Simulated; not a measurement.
**CH3F3Ga: geometry relaxation (part 1 of 2)**

System: CH3F3Ga, multiplicity 2.
Method: UKS PBE/def2-SVP.

It belongs to a series of runs on one base structure; here: end point A relaxed.

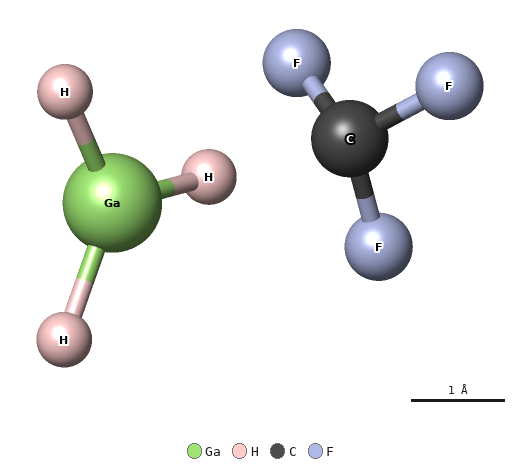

**Figure 1.** The starting structure (ball-and-stick view, seen at a tilt). Sticks mark near contacts. Bond lengths as drawn: C–F 1.33 Å and Ga–H 1.58 Å.

### Input file
```yaml
crystal:
  periodic: [false, false, false]
  atoms:
    - { symbol: Ga, position_ang: [0.000714, -0.0001, -0.286366] }
    - { symbol: H, position_ang: [0.001413, -0.000167, 1.292292] }
    - { symbol: H, position_ang: [1.376809, 3.0e-06, -1.06969] }
    - { symbol: H, position_ang: [-1.376428, 1.0e-06, -1.067754] }
    - { symbol: C, position_ang: [-0.001229, 0.000139, 3.600049] }
    - { symbol: F, position_ang: [-0.685085, -1.06639, 4.012227] }
    - { symbol: F, position_ang: [1.265309, -0.05981, 4.008509] }
    - { symbol: F, position_ang: [-0.581501, 1.126225, 4.012734] }
magnetization:
  spin_polarized: true
  initial_magnetization: 1
basis:
  gaussian: { orbitals: def2-SVP }
hamiltonian:
  xc: pbe
relax:
  f_tol: 0.03
  max_steps: 50
output:
  orbitals: {}
```

Run on 4 threads of Arm Neoverse V1, 24 GiB of memory available, shared host.

Launched with:
```bash
dft run input.yaml --threads 4 --pin off --max-ram 5120MiB --backend cpu --events-out ev --progress --plain --runs-dir out
```

### Log
```
The last accepted step is kept in [file] (removed where the run ends without a failure and the disk answers)
Engine: dft, aarch64-unknown-linux-gnu
Functional definition: PBE
  parameter kappa = 0.804
  parameter beta = 0.06672455060314922
  exchange = pbe_x(kappa = kappa, mu = beta*pi^2/3)
  correlation = pbe_c(beta = beta)
1131 factors; their error is unknown
mean field evaluation 1: about -61578.2081 eV, gradient 3.0e1 eV
mean field evaluation 2: about -61575.5705 eV, gradient 4.5e1 eV
mean field evaluation 4: about -61580.8264 eV, gradient 2.3e0 eV
mean field evaluation 8: about -61580.8405 eV, gradient 1.2e-1 eV
mean field evaluation 16: about -61580.7766 eV, gradient 8.6e-5 eV
mean field -61580.77655208 eV, -2263.0517973396 hartree, gradient 2.5e-5 eV, S^2 0.751486; 0 other end points of the search recorded, 0 dependent functions left out
the calculation of the forces begins
reference -61580.77658703 eV, -2263.0517986237 hartree; 34, 33 occupied and 69, 70 virtual orbitals, 1131 factors
relax step   1: F+E_penalty+E_count = -61580.77655208 eV  Δ(F+E_penalty+E_count) = +0.000e0 eV  max|allowed force component| = 2.266e-1 eV/Å  Δτ_max = 0.0000 Å  (29 SCF iters, accepted)
these checks for a lower state are left out or cut short: starts, cluster_reference, orbital_swaps, neighbouring_geometries, increment
1131 factors; their error is unknown
mean field -61580.77863034 eV, -2263.0518737142 hartree, gradient 2.5e-5 eV, S^2 0.751511; 0 other end points of the search recorded, 0 dependent functions left out
[... from here on the field's lines of each further geometry are left out, up to the last ...]
relax step   2: F+E_penalty+E_count = -61580.77863034 eV  Δ(F+E_penalty+E_count) = -2.078e-3 eV  max|allowed force component| = 5.915e-2 eV/Å  Δτ_max = 0.0103 Å  (31 SCF iters, accepted)
relax step   3: F+E_penalty+E_count = -61580.77910319 eV  Δ(F+E_penalty+E_count) = -4.728e-4 eV  max|allowed force component| = 2.624e-2 eV/Å  Δτ_max = 0.0167 Å  (31 SCF iters, accepted)
relax step   4: F+E_penalty+E_count = -61580.78583165 eV  Δ(F+E_penalty+E_count) = -6.728e-3 eV  max|allowed force component| = 3.067e-1 eV/Å  Δτ_max = 0.1168 Å  (30 SCF iters, accepted)
relax step   5: F+E_penalty+E_count = -61580.75952819 eV  Δ(F+E_penalty+E_count) = +2.630e-2 eV  max|allowed force component| = 1.248e0 eV/Å  Δτ_max = 0.0469 Å  (31 SCF iters, rejected (line search))
relax step   6: F+E_penalty+E_count = -61580.79069732 eV  Δ(F+E_penalty+E_count) = -4.866e-3 eV  max|allowed force component| = 7.459e-2 eV/Å  Δτ_max = 0.0227 Å  (31 SCF iters, accepted)
relax step   7: F+E_penalty+E_count = -61580.82319614 eV  Δ(F+E_penalty+E_count) = -3.250e-2 eV  max|allowed force component| = 4.509e-1 eV/Å  Δτ_max = 0.0979 Å  (30 SCF iters, accepted)
relax step   8: F+E_penalty+E_count = -61580.83179423 eV  Δ(F+E_penalty+E_count) = -8.598e-3 eV  max|allowed force component| = 4.445e-1 eV/Å  Δτ_max = 0.0179 Å  (31 SCF iters, accepted)
relax step   9: F+E_penalty+E_count = -61580.83790312 eV  Δ(F+E_penalty+E_count) = -6.109e-3 eV  max|allowed force component| = 4.411e-1 eV/Å  Δτ_max = 0.0104 Å  (32 SCF iters, accepted)
relax step  10: F+E_penalty+E_count = -61581.10282557 eV  Δ(F+E_penalty+E_count) = -2.649e-1 eV  max|allowed force component| = 1.985e0 eV/Å  Δτ_max = 0.1948 Å  (36 SCF iters, accepted)
relax step  11: F+E_penalty+E_count = -61581.51080227 eV  Δ(F+E_penalty+E_count) = -4.080e-1 eV  max|allowed force component| = 1.107e0 eV/Å  Δτ_max = 0.1948 Å  (35 SCF iters, accepted)
relax step  12: F+E_penalty+E_count = -61581.56772128 eV  Δ(F+E_penalty+E_count) = -5.692e-2 eV  max|allowed force component| = 4.050e0 eV/Å  Δτ_max = 0.1946 Å  (34 SCF iters, accepted)
relax step  13: F+E_penalty+E_count = -61581.83127187 eV  Δ(F+E_penalty+E_count) = -2.636e-1 eV  max|allowed force component| = 6.934e-1 eV/Å  Δτ_max = 0.1918 Å  (31 SCF iters, accepted)
relax step  14: F+E_penalty+E_count = -61581.87120385 eV  Δ(F+E_penalty+E_count) = -3.993e-2 eV  max|allowed force component| = 1.487e-1 eV/Å  Δτ_max = 0.1621 Å  (31 SCF iters, accepted)
relax step  15: F+E_penalty+E_count = -61581.88468074 eV  Δ(F+E_penalty+E_count) = -1.348e-2 eV  max|allowed force component| = 2.235e-1 eV/Å  Δτ_max = 0.0879 Å  (31 SCF iters, accepted)
relax step  16: F+E_penalty+E_count = -61581.89213323 eV  Δ(F+E_penalty+E_count) = -7.452e-3 eV  max|allowed force component| = 1.342e-1 eV/Å  Δτ_max = 0.1097 Å  (30 SCF iters, accepted)
relax step  17: F+E_penalty+E_count = -61581.89409364 eV  Δ(F+E_penalty+E_count) = -1.960e-3 eV  max|allowed force component| = 3.132e-2 eV/Å  Δτ_max = 0.0635 Å  (29 SCF iters, accepted)
the calculation of the forces begins
reference -61581.89446437 eV, -2263.0928798584 hartree; 34, 33 occupied and 69, 70 virtual orbitals, 1131 factors
relax step  18: F+E_penalty+E_count = -61581.89442746 eV  Δ(F+E_penalty+E_count) = -3.338e-4 eV  max|allowed force component| = 8.452e-3 eV/Å  Δτ_max = 0.0209 Å  (29 SCF iters, accepted)
```

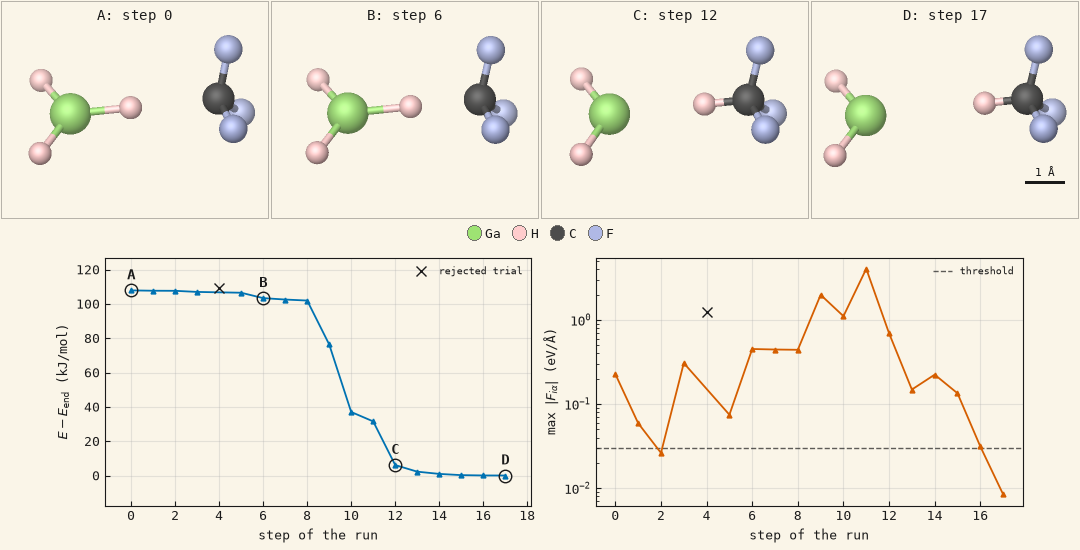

**Figure 2.** Frames of the relaxation (ball-and-stick view, seen at a tilt) above the curves, on which the letters mark them (the first geometry is step 0 here and step 1 in the log).

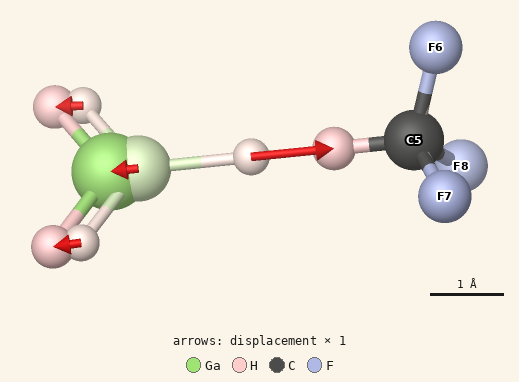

**Figure 3.** Start (faint) and end (solid) with the displacements as red arrows, at true length (ball-and-stick view, seen at a tilt). The two geometries are laid on each other by the best rigid fit. The energy falls by 107.9 kJ/mol in 17 geometry steps. The largest force component goes from 0.23 to 0.0085 eV/Å. The line search rejected the trial step at point 4 (counted from 0) and went back. The atom that moves furthest after the best rigid fit is H2 (1.15 Å). Largest moves by element: H 1.15 Å, Ga 0.39 Å, F 0.04 Å, C 0.04 Å. Among the contacts that change: Ga1–H2 1.579 → 3.121 Å, H2–C5 2.308 → 1.117 Å, Ga1–H3 1.583 → 1.608 Å, C5–F6 1.332 → 1.346 Å. New bonds form: H2–C5 (2.31 → 1.12 Å). Bonds break: Ga1–H2 (1.58 → 3.12 Å). Among the angles that change: F6–C5–F7 110.9° → 108.6°. (Atoms are counted from 1 in the order of the input.)

```
1131 factors; their error is unknown
mean field -61581.89442746 eV, -2263.0928785021 hartree, gradient 2.7e-5 eV, S^2 0.751126; 1 other end points of the search recorded, 0 dependent functions left out
the calculation of the forces begins
reference -61581.89446437 eV, -2263.0928798584 hartree; 34, 33 occupied and 69, 70 virtual orbitals, 1131 factors
Total energy: -61581.89446437 eV, -2263.0928798584 hartree
Atom 0 at     0.003269     0.001417    -0.674687 Å, force    -0.000024    -0.000348    -0.001489 eV/Å
Atom 1 at    -0.014302     0.018013     2.446451 Å, force    -0.000060    -0.000462     0.001262 eV/Å
Atom 2 at     1.404949    -0.007465    -1.463339 Å, force     0.000176     0.000089    -0.001902 eV/Å
Atom 3 at    -1.399587    -0.007690    -1.461419 Å, force    -0.000017     0.000059    -0.002098 eV/Å
Atom 4 at    -0.002516     0.003517     3.563630 Å, force     0.007338     0.000298     0.008452 eV/Å
Atom 5 at    -0.679134    -1.064570     4.023883 Å, force    -0.001649     0.002212    -0.000753 eV/Å
Atom 6 at     1.262982    -0.062143     4.016121 Å, force    -0.003018    -0.000388    -0.003710 eV/Å
Atom 7 at    -0.575659     1.118822     4.051361 Å, force    -0.002745    -0.001460     0.000239 eV/Å
Dipole moment:    -0.002317     0.003609    -0.333345 e Å
```

### Trajectory as extended XYZ (Å, eV, eV/Å), 18 frames, from step=1 to step=18
```
8
Properties=species:S:1:pos:R:3:forces:R:3 step=1 energy=-61580.77655
Ga    0.0007   -0.0001   -0.2864    0.0012   0.0000  -0.2254
H     0.0014   -0.0002    1.2923    0.0000   0.0000   0.2266
H     1.3768    0.0000   -1.0697   -0.0230   0.0000  -0.0006
H    -1.3764    0.0000   -1.0678    0.0222   0.0000  -0.0008
C    -0.0012    0.0001    3.6000   -0.0003   0.0000   0.0532
F    -0.6851   -1.0664    4.0122    0.0329   0.0517  -0.0174
F     1.2653   -0.0598    4.0085   -0.0610   0.0029  -0.0185
F    -0.5815    1.1262    4.0127    0.0280  -0.0546  -0.0172
8
Properties=species:S:1:pos:R:3:forces:R:3 step=2 energy=-61580.77863
Ga    0.0009   -0.0001   -0.2899    0.0004  -0.0001  -0.0591
H     0.0016   -0.0002    1.3025   -0.0001   0.0001   0.0560
H     1.3726    0.0000   -1.0784    0.0027   0.0000   0.0054
H    -1.3721    0.0000   -1.0762   -0.0027   0.0000   0.0054
C    -0.0016    0.0002    3.6029    0.0000   0.0000   0.0159
F    -0.6848   -1.0658    4.0152    0.0140   0.0221  -0.0075
F     1.2645   -0.0598    4.0101   -0.0262   0.0013  -0.0086
F    -0.5812    1.1256    4.0158    0.0119  -0.0234  -0.0074
8
Properties=species:S:1:pos:R:3:forces:R:3 step=3 energy=-61580.77910
Ga    0.0011   -0.0001   -0.2787    0.0002   0.0000  -0.0055
H     0.0016   -0.0002    1.3193   -0.0003   0.0001   0.0128
H     1.3738    0.0000   -1.0653    0.0031   0.0000   0.0025
H    -1.3730   -0.0001   -1.0631   -0.0029   0.0000   0.0024
C    -0.0020    0.0002    3.5894    0.0002   0.0000  -0.0262
F    -0.6845   -1.0654    4.0020   -0.0017  -0.0025   0.0050
F     1.2640   -0.0597    3.9955    0.0029  -0.0001   0.0039
F    -0.5810    1.1252    4.0029   -0.0015   0.0027   0.0051
8
Properties=species:S:1:pos:R:3:forces:R:3 step=4 energy=-61580.78583
Ga    0.0019   -0.0002   -0.1870   -0.0003   0.0000   0.0944
H     0.0016    0.0000    1.4361   -0.0032   0.0004   0.0147
H     1.3793   -0.0002   -0.9653    0.0120  -0.0001  -0.0168
H    -1.3771   -0.0002   -0.9629   -0.0109  -0.0001  -0.0165
C    -0.0038    0.0005    3.4862    0.0010   0.0001  -0.3067
F    -0.6834   -1.0633    3.9024   -0.0779  -0.1232   0.0767
F     1.2615   -0.0596    3.8882    0.1453  -0.0070   0.0773
F    -0.5801    1.1230    3.9043   -0.0659   0.1298   0.0768
8
Properties=species:S:1:pos:R:3:forces:R:3 step=5 energy=-61580.75953 accepted=F
Ga    0.0010   -0.0002   -0.1801   -0.0053   0.0006  -0.0307
H    -0.0035    0.0003    1.4465    0.0055  -0.0001   0.1499
H     1.3776   -0.0002   -0.9635    0.0057  -0.0002   0.0261
H    -1.3753   -0.0002   -0.9643   -0.0043  -0.0002   0.0228
C    -0.0009    0.0003    3.4394   -0.0181   0.0007   1.2483
F    -0.6812   -1.0621    3.9096    0.1197   0.1916  -0.4742
F     1.2605   -0.0596    3.9032   -0.2056   0.0105  -0.4673
F    -0.5781    1.1216    3.9110    0.1024  -0.2028  -0.4748
```

Timing: the PBE/def2-SVP relaxation behind this (8 atoms in its input) took 29 s of wall time on 4 threads of Arm Neoverse V1. The machine was shared with other jobs. The program was a development build.
